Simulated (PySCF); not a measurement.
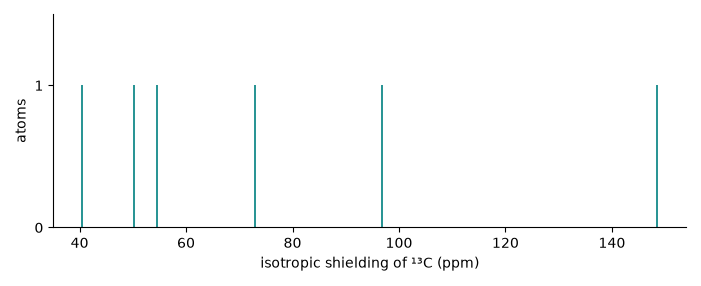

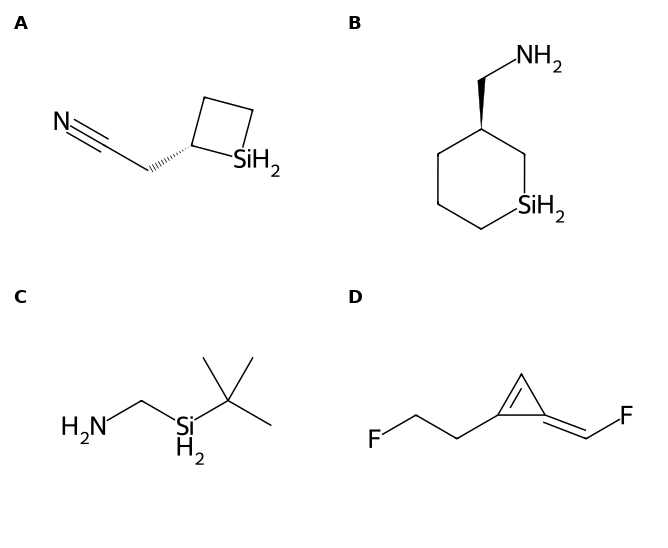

The sticks are computed shieldings of one of the molecules, for one fixed geometry (PBE0-D3(BJ)/def2-SVP) with near-equal lines merged to their mean. Low shielding means a high chemical shift. Method: GIAO B3LYP/pcSseg-1 NMR shielding, non-relativistic, gas phase (PySCF 2.14.0).

Which molecule gives this pattern?

D, `F/C=C1C=C\1CCF`. Its 6 C atoms give lines at 40.4, 50.2, 54.5, 73.0, 96.9, 148.5 ppm.

Timing: 4 timed runs behind this (B3LYP/pcSseg-1 NMR shielding; inputs of 14 to 23 atoms) took 31 to 73 s of wall time each, on one thread of Arm Neoverse N1. The hosts were shared, so the times are rough.
